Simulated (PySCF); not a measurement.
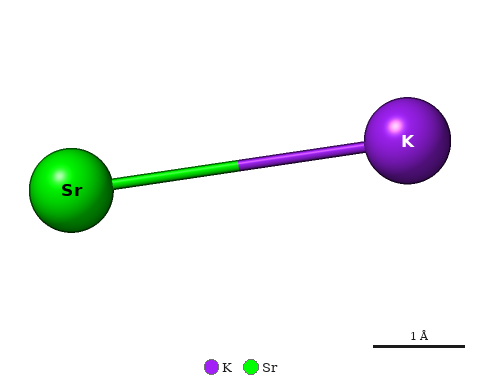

A diatomic species, drawn at its r2SCAN/STO-3G (UKS) bond length. State: neutral, doublet. Singly occupied orbitals: σ↑. Program: PySCF 2.14.0; non-relativistic.

Give the equilibrium distance, the harmonic wavenumber and the dissociation energy to ground-configuration atoms with TPSS/STO-3G (UKS); r2SCAN/STO-3G (UKS).

The species is KSr.

```csv
level,r_e (Å),ω_e (cm⁻¹),D_e (eV)
TPSS/STO-3G (UKS),3.766,136,0.64
r2SCAN/STO-3G (UKS),3.782,137,0.53
```
